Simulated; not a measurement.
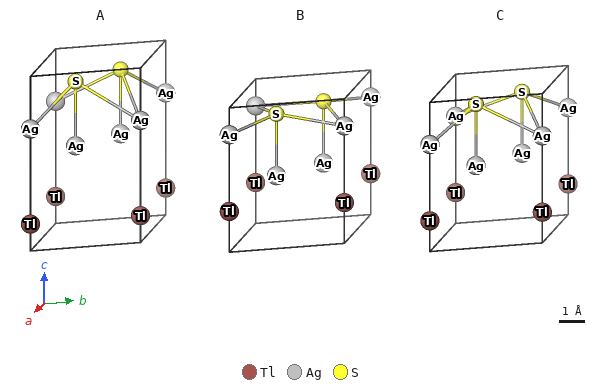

3 geometries from one relaxation of crystalline TlAg3S2 (a generated structure, set up in P6mm) (coarse preliminary run), in shuffled order. Style: ball-and-stick. Shown: the cell of the calculation, slightly off an axis.

All numbers below come from DFT PBE, scalar-relativistic, plane waves, PAW. (plane-wave cutoff 420 eV; k-point mesh 6 × 6 × 4; occupations gaussian; smearing width 0.1 eV; no spin polarisation; cell and atoms relaxed; force threshold 0.04 eV/Å; at most 70 steps)

**Order the frames from highest to lowest energy.**

A, C, B. They are steps 0, 5, 15, at +35.0 meV per atom, +23.8 meV per atom relative to the last. The atom that moves furthest relative to the cell is the Tl atom (0.78 Å along +c). Largest moves by element: Tl 0.78 Å, Ag 0.69 Å, S 0.19 Å. The drawn cell changes as follows: a = b 4.698 → 4.912 Å (+4.5 %), c 7.334 → 6.067 Å (−17.3 %); the volume changes by −9.6 %. Some distances before and after: Ag–S 4.633 → 3.469 Å, S–Tl 3.280 → 3.776 Å, Ag–Tl 3.333 → 2.844 Å, Ag–S 3.093 → 2.857 Å. Among the angles between lasting bonds that change: S–Ag–S 122.5° → 165.9°, Ag–S–Ag 61.3° → 83.0°, S–Ag–S 98.8° → 118.5°. The space group stays P6mm (No. 183). Over 12 accepted moves (15 points after the start) the energy falls by 35.0 meV per atom. The largest force component goes from 0.059 to 0.034 eV/Å. Pressure: 0.05 GPa at the start and −0.14 GPa at the end. The line search rejected the trial steps at points 7, 13 of the run. The SCF was repeated once at an unchanged geometry on a basis and grid sized afresh for the cell, which shifted the energy by 0.3 meV per atom at most. The run took 6.4 min on 1 thread of Intel(R) Xeon(R) Processor @ 2.50GHz (Skylake/Cascade Lake), on a shared host, peak memory 0.47 GiB.

Limits of the set-up: layers or molecules are held without a dispersion correction, so their spacing is unreliable.
